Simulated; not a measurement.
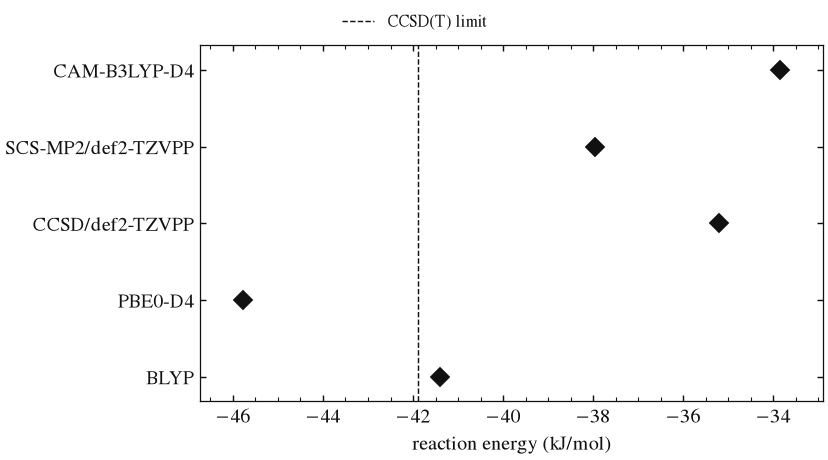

Electronic reaction energy of SiPNH₅F (F[SiH2]NP) + SiH₄Se₂ ([SeH][SiH2][SeH]) → SiPH₅Se₂ (P[Se][SiH2][SeH]) + SiNH₄F (N[SiH2]F) (SMILES in brackets) at several levels (functionals in def2-TZVPP unless a basis is named), isolated molecules at PBE0-D4 triple-zeta geometries, minima by their frequencies, no zero-point or thermal terms. The line is frozen-core CCSD(T) at the basis limit (MP2 extrapolated from triple and quadruple zeta, plus CCSD(T) less MP2 in a smaller set). No dispersion term is added to BLYP. The distance of SCS-MP2/def2-TZVPP and CCSD/def2-TZVPP to the limit includes basis error. The limit lies 4.1 kJ/mol from CCSD(T)/def2-TZVPP, so the line itself is uncertain by a part of that.

### What range do the values span, the line included?

From −45.8 kJ/mol (PBE0-D4) to −33.8 kJ/mol (CAM-B3LYP-D4).

### Which level comes closest to the line (CCSD(T) limit), and which misses most?

Closest BLYP (−41.4 kJ/mol), against −41.9 kJ/mol; farthest CAM-B3LYP-D4 (−33.8 kJ/mol).

Note: no scalar relativity up to krypton; outer-core shells are correlated without core-valence functions, which makes the correlated values less sure; one conformer of each flexible molecule.
